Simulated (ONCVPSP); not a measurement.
## Dy: pseudopotential generation

- system: dysprosium (Dy, Z = 66), core [Kr] 4d10, reference valence 4f10 5s2 5p6 6s1.75 6p0.25, valence charge 20.
- method: ONCV potential, Wu-Cohen, scalar-relativistic, made with ONCVPSP 4.0.1

Input file:
```
# ATOM AND REFERENCE CONFIGURATION
# atsym  z   nc   nv     iexc    psfile
  Dy 66.00    9    5  -118130      upf
#
#   n    l    f
    1    0    2.00
    2    0    2.00
    2    1    6.00
    3    0    2.00
    3    1    6.00
    3    2   10.00
    4    0    2.00
    4    1    6.00
    4    2   10.00
    4    3   10.00
    5    0    2.00
    5    1    6.00
    6    0    1.75
    6    1    0.25
#
# PSEUDOPOTENTIAL AND OPTIMIZATION
# lmax
    3
#
#   l,   rc,      ep,       ncon, nbas, qcut
    0    2.20    0.00    5    9    5.60
    1    3.00    0.00    4    7    3.70
    2    2.65    0.21    4    7    4.30
    3    1.45    0.00    3    7   13.90
#
# LOCAL POTENTIAL
# lloc, lpopt,  rc(5),   dvloc0
    4    5    0.90    3.00
#
# VANDERBILT-KLEINMAN-BYLANDER PROJECTORs
# l, nproj, debl
    0    2    1.10
    1    2    2.20
    2    3    0.40
    3    2    1.40
#
# MODEL CORE CHARGE
# icmod, fcfact, rcfact
    2    0.30    0.70
#
# LOG DERIVATIVE ANALYSIS
# epsh1, epsh2, depsh
   -3.00    5.00    0.02
#
# OUTPUT GRID
# rlmax, drl
    6.00    0.01
#
# TEST CONFIGURATIONS
# ncnf
    4
# nvcnf
#   n    l    f
    5
    4    3   10.00
    5    0    2.00
    5    1    6.00
    6    0    2.00
    6    1    0.00
#
    5
    4    3   10.00
    5    0    2.00
    5    1    6.00
    6    0    1.00
    6    1    0.00
#
    5
    4    3   10.00
    5    0    2.00
    5    1    6.00
    6    0    0.00
    6    1    0.00
#
    6
    4    3   10.00
    5    0    2.00
    5    1    6.00
    6    0    0.00
    6    1    0.00
    5    2    1.00
#
```

Hardware: 1 CPU thread, shared host.

Command:
```bash
oncvpsp.x < Dy.dat > Dy.out
```

The program's output (extracts):
```
ONCVPSP  (Optimized Norm-Conservinng Vanderbilt PSeudopotential)
scalar-relativistic version 4.0.1

ONCVPSP  (Optimized Norm-Conservinng Vanderbilt PSeudopotential)
scalar-relativistic version 4.0.1 03/01/2019

While it is not required under the terms of the GNU GPL, it is
suggested that you cite D. R. Hamann, Phys. Rev. B 88, 085117 (2013)
in any publication utilizing these pseudopotentials.

LXC   Exchange
LXC     Wu & Cohen (GGA)
LXC   Correlation
LXC     Perdew, Burke & Ernzerhof (GGA)
LXC     [1] J. P. Perdew, K. Burke, and M. Ernzerhof,  Phys. Rev. Lett. 77, 3865 (1996)

sratom123: lschfb convergence ERROR n,l,iter=   4   3   4
```

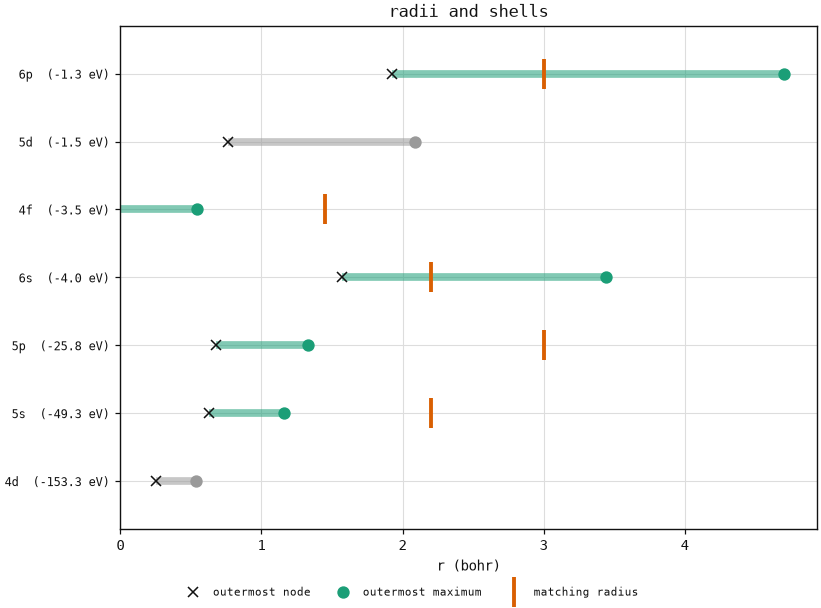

Figure 1. Outer shells of the all-electron reference atom: each bar runs from the outermost node (or the nucleus) to the outermost maximum of u(r); the tick is the radius chosen for the pseudo-wave. Shells without a tick have no pseudo-wave of their own. Levels, nodes and maxima are from ld1.x, scalar-relativistic.

- Radii against the shells: 5s: 2.20 bohr, outside the maximum; 5p: 3.00 bohr, outside the maximum; 6s: 2.20 bohr, between node and maximum; 4f: 1.45 bohr, outside the maximum; 6p: 3.00 bohr, between node and maximum.

Outcome:

```tsv
quantity	value
outcome	refused by the program
```

What went wrong:

The generator stopped with the message “sratom123: lschfb convergence ERROR n,l,iter= 4 3 4”. In words: the all-electron bound-state solver failed for one shell.

Cost: the ONCVPSP run behind this lasted 0.06 s of wall time on one thread (processor not recorded).
